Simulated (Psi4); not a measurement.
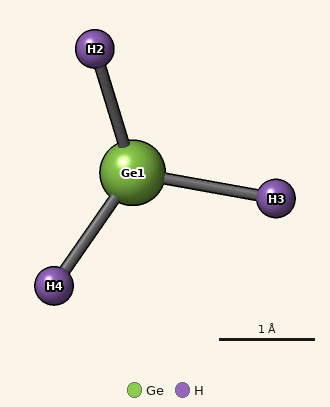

*The input geometry (ball-and-stick view, seen at a tilt; atoms are numbered from 1 in the order of the input). Sticks mark near contacts.*

**Run report: GeH3, single-point calculation (part 1 of 2)**

- system: GeH3, multiplicity 2, SMILES [GeH3]
- method: CCSD(T)/3-21G, UHF (Psi4 1.11)

The geometry comes from this level: PBE0-D4/def2-TZVP.

Log
```
=> Loading Basis Set <=

    Name: 3-21G
    Role: ORBITAL
    Keyword: BASIS

         ---------------------------------------------------------
                                   SCF
                              UHF Reference
                        1 Threads,   1525 MiB Core
         ---------------------------------------------------------

  ==> Geometry <==

    Molecular point group: c1
    Full point group: C1

    Geometry (in Angstrom), charge = 0, multiplicity = 2:

       Center              X                  Y                   Z               Mass
    ------------   -----------------  -----------------  -----------------  -----------------
         GE           0.011243367480    -0.006596178778    -0.013066616260    73.921177761000
         H            0.851643367480     0.228903821222     1.254633383740     1.007825032230
         H           -1.086156632520    -1.056596178778     0.236233383740     1.007825032230
         H           -0.590156632520     1.311503821222    -0.532466616260     1.007825032230

  Running in c1 symmetry.

  Rotational constants: A =      4.33544  B =      4.33525  C =      2.59543 [cm^-1]
  Rotational constants: A = 129973.11972  B = 129967.64941  C =  77809.04511 [MHz]
  Nuclear repulsion =   33.632092845179443

  Charge       = 0
  Multiplicity = 2
  Electrons    = 35
  Nalpha       = 18
  Nbeta        = 17

  ==> Algorithm <==

  SCF Algorithm Type is PK.
  DIIS enabled.
  MOM disabled.
  Fractional occupation disabled.
  Guess Type is SAD.
  Energy threshold   = 1.00e-08
  Density threshold  = 1.00e-08
  Integral threshold = 1.00e-12

  ==> Primary Basis <==

  Basis Set: 3-21G
    Blend: 3-21G
    Number of shells: 16
    Number of basis functions: 28
    Number of Cartesian functions: 29
    Spherical Harmonics?: true
    Max angular momentum: 2

  ==> Integral Setup <==

  Using in-core PK algorithm.
   Calculation information:
      Number of atoms:                   4
      Number of AO shells:              16
      Number of primitives:             33
      Number of atomic orbitals:        29
      Number of basis functions:        28

      Integral cutoff                 1.00e-12
      Number of threads:                 1

  Performing in-core PK
  Using 165242 doubles for integral storage.
  We computed 9316 shell quartets total.
  Whereas there are 9316 unique shell quartets.

  ==> DiskJK: Disk-Based J/K Matrices <==

    J tasked:                  Yes
    K tasked:                  Yes
    wK tasked:                  No
    Memory [MiB]:             1144
    Schwarz Cutoff:          1E-12

  Minimum eigenvalue in the overlap matrix is 5.1834190727E-02.
  Reciprocal condition number of the overlap matrix is 1.6142380140E-02.
    Using symmetric orthogonalization.

  ==> Pre-Iterations <==

  SCF Guess: Superposition of Atomic Densities via on-the-fly atomic UHF (no occupation information).

   -------------------------
    Irrep   Nso     Nmo
   -------------------------
     A         28      28
   -------------------------
    Total      28      28
   -------------------------

  ==> Iterations <==

                        Total Energy        Delta E     RMS |[F,P]|

   @UHF iter SAD: -2062.67910507757688   -2.06268e+03   0.00000e+00
   @UHF iter   1: -2066.60906257326496   -3.92996e+00   2.66411e-02 ADIIS/DIIS
   @UHF iter   2: -2067.01104690955390   -4.01984e-01   3.02283e-03 ADIIS/DIIS
   @UHF iter   3: -2067.01578755202172   -4.74064e-03   4.40041e-04 ADIIS/DIIS
   @UHF iter   4: -2067.01607945601108   -2.91904e-04   1.19426e-04 ADIIS/DIIS
   @UHF iter   5: -2067.01610718864276   -2.77326e-05   3.83949e-05 DIIS
   @UHF iter   6: -2067.01611031610355   -3.12746e-06   1.64168e-05 DIIS
   @UHF iter   7: -2067.01611102052402   -7.04420e-07   5.55858e-06 DIIS
   @UHF iter   8: -2067.01611110587191   -8.53479e-08   1.12833e-06 DIIS
   @UHF iter   9: -2067.01611110861950   -2.74758e-09   1.48128e-07 DIIS
   @UHF iter  10: -2067.01611110865815   -3.86535e-11   2.76253e-08 DIIS
   @UHF iter  11: -2067.01611110865952   -1.36424e-12   3.47923e-09 DIIS
  Energy and wave function converged.

  ==> Post-Iterations <==

   @Spin Contamination Metric:   3.736480257E-03
   @S^2 Expected:                7.500000000E-01
   @S^2 Observed:                7.537364803E-01
   @S   Expected:                5.000000000E-01
   @S   Observed:                5.000000000E-01

    Orbital Energies [Eh]
    ---------------------

    Alpha Occupied:

       1A   -402.677693     2A    -51.906264     3A    -45.919225
       4A    -45.916681     5A    -45.916681     6A     -7.138912
       7A     -5.095733     8A     -5.090718     9A     -5.090718
      10A     -1.539484    11A     -1.539248    12A     -1.539248
      13A     -1.537094    14A     -1.537093    15A     -0.733596
      16A     -0.475621    17A     -0.475617    18A     -0.321681

    Alpha Virtual:

      19A      0.175434    20A      0.175434    21A      0.229711
      22A      0.360978    23A      0.427741    24A      0.427742
      25A      0.428666    26A      1.302218    27A      1.345338
      28A      1.345343

    Beta Occupied:

       1A   -402.675311     2A    -51.904141     3A    -45.915487
       4A    -45.915487     5A    -45.913920     6A     -7.132428
       7A     -5.087905     8A     -5.087905     9A     -5.083063
      10A     -1.536103    11A     -1.536103    12A     -1.534015
      13A     -1.534015    14A     -1.534007    15A     -0.681513
      16A     -0.465744    17A     -0.465741

    Beta Virtual:

      18A      0.035008    19A      0.199438    20A      0.199439
      21A      0.247653    22A      0.382192    23A      0.444248
      24A      0.444249    25A      0.492216    26A      1.304548
      27A      1.348148    28A      1.348153

    Final Occupation by Irrep:
              A
    DOCC [    17 ]
    SOCC [     1 ]
    NA   [    18 ]
    NB   [    17 ]

  @UHF Final Energy: -2067.01611110865952

   => Energetics <=

    Nuclear Repulsion Energy =             33.6320928451794430
    One-Electron Energy =               -2952.8422146130369583
    Two-Electron Energy =                 852.1940106591979429
    Total Energy =                      -2067.0161111086595156

  UHF NO Occupations:
  HONO-2 :   16  A 1.9995331
  HONO-1 :   17  A 1.9990657
  HONO-0 :   18  A 1.0000000
  LUNO+0 :   19  A 0.0009343
  LUNO+1 :   20  A 0.0004669
  LUNO+2 :   21  A 0.0004668
  LUNO+3 :   22  A 0.0000003

Computation Completed

Properties will be evaluated at   0.000000,   0.000000,   0.000000 [a0]

Properties computed using the SCF density matrix

 Multipole Moments:

 ------------------------------------------------------------------------------------
     Multipole            Electronic (a.u.)      Nuclear  (a.u.)        Total (a.u.)
 ------------------------------------------------------------------------------------

 L = 1.  Multiply by 2.5417464519 to convert [e a0] to [Debye]
 Dipole X            :          0.9547122           -0.8784999            0.0762123
 Dipole Y            :         -0.5600820            0.5153921           -0.0446899
 Dipole Z            :         -1.1095065            1.0209594           -0.0885472
 Magnitude           :                                                    0.1250844

 ------------------------------------------------------------------------------------

	total time  =          1 seconds =       0.02 minutes
 MINTS: Wrapper to libmints.

   Calculation information:
      Number of threads:                 1
      Number of atoms:                   4
      Number of AO shells:              16
      Number of SO shells:              16
      Number of primitives:             33
      Number of atomic orbitals:        29
      Number of basis functions:        28

      Number of irreps:                  1
      Integral cutoff                 1.00e-12
      Number of functions per irrep: [  28 ]

 OEINTS: Overlap, kinetic, potential, dipole, and quadrupole integrals
         stored in file 35.

      Computing two-electron integrals...done
      Computed 54959 non-zero two-electron integrals.
        Stored in file 33.

	Wfn Parameters:
	--------------------
	Wavefunction         = CCSD_T
	Number of irreps     = 1
	Number of MOs        = 28
	Number of active MOs = 19
	AO-Basis             = NONE
	Semicanonical        = false
	Reference            = UHF
	Print Level          = 1

	IRREP	# MOs	# FZDC	# DOCC	# SOCC	# VIRT	# FZVR
	-----	-----	------	------	------	------	------
	 A	   28	    9	    8	    1	    10	    0
	Transforming integrals...
	IWL integrals will be deleted.
	(OO|OO)...
	Presorting SO-basis two-electron integrals.
	Sorting File: SO Ints (nn|nn) nbuckets = 1
	Constructing frozen core operators
	Starting AA/AB first half-transformation.
	Sorting AA/AB half-transformed integrals.
	Starting BB first half-transformation.
	Sorting BB half-transformed integrals.
	First half integral transformation complete.
	Starting AA second half-transformation.
	Starting AB second half-transformation.
	Starting BB second half-transformation.
	Two-electron integral transformation complete.
	(OO|OV)...
	Starting AA second half-transformation.
	Starting AB second half-transformation.
	Starting BB second half-transformation.
	Two-electron integral transformation complete.
	(OO|VV)...
	Starting AA second half-transformation.
	Starting AB second half-transformation.
	Starting BB second half-transformation.
	Two-electron integral transformation complete.
	(OV|OO)...
	Starting AA/AB first half-transformation.
	Sorting AA/AB half-transformed integrals.
	Starting BB first half-transformation.
	Sorting BB half-transformed integrals.
	First half integral transformation complete.
	Starting AA second half-transformation.
	Starting AB second half-transformation.
	Starting BB second half-transformation.
	Two-electron integral transformation complete.
	(OV|OV)...
	Starting AA second half-transformation.
	Starting AB second half-transformation.
	Starting BB second half-transformation.
	Two-electron integral transformation complete.
	(OV|VV)...
	Starting AA second half-transformation.
	Starting AB second half-transformation.
	Starting BB second half-transformation.
	Two-electron integral transformation complete.
	(VV|OO)...
	Starting AA/AB first half-transformation.
	Sorting AA/AB half-transformed integrals.
	Starting BB first half-transformation.
	Sorting BB half-transformed integrals.
	First half integral transformation complete.
	Starting AA second half-transformation.
	Starting AB second half-transformation.
	Starting BB second half-transformation.
	Two-electron integral transformation complete.
	(VV|OV)...
	Starting AA second half-transformation.
	Starting AB second half-transformation.
	Starting BB second half-transformation.
	Two-electron integral transformation complete.
	(VV|VV)...
	Starting AA second half-transformation.
	Starting AB second half-transformation.
	Starting BB second half-transformation.
	Two-electron integral transformation complete.
	Frozen core energy     =  -1989.62239207692096

	Size of irrep 0 of <AB|CD> integrals:      0.002 (MW) /      0.016 (MB)
	Total:                                     0.002 (MW) /      0.016 (MB)

	Size of irrep 0 of <ab|cd> integrals:      0.003 (MW) /      0.024 (MB)
	Total:                                     0.003 (MW) /      0.024 (MB)

	Size of irrep 0 of <Ab|Cd> integrals:      0.012 (MW) /      0.097 (MB)
	Total:                                     0.012 (MW) /      0.097 (MB)

	Size of irrep 0 of <IA|BC> integrals:      0.009 (MW) /      0.072 (MB)
	Total:                                     0.009 (MW) /      0.072 (MB)

	Size of irrep 0 of <ia|bc> integrals:      0.011 (MW) /      0.085 (MB)
	Total:                                     0.011 (MW) /      0.085 (MB)

	Size of irrep 0 of <Ia|Bc> integrals:      0.011 (MW) /      0.087 (MB)
	Total:                                     0.011 (MW) /      0.087 (MB)
```

Cost: the Psi4 run behind this (4 atoms in its input) took 3.3 s of wall time on one thread of Intel Xeon Platinum 8375C (Ice Lake). The host was shared with other jobs.
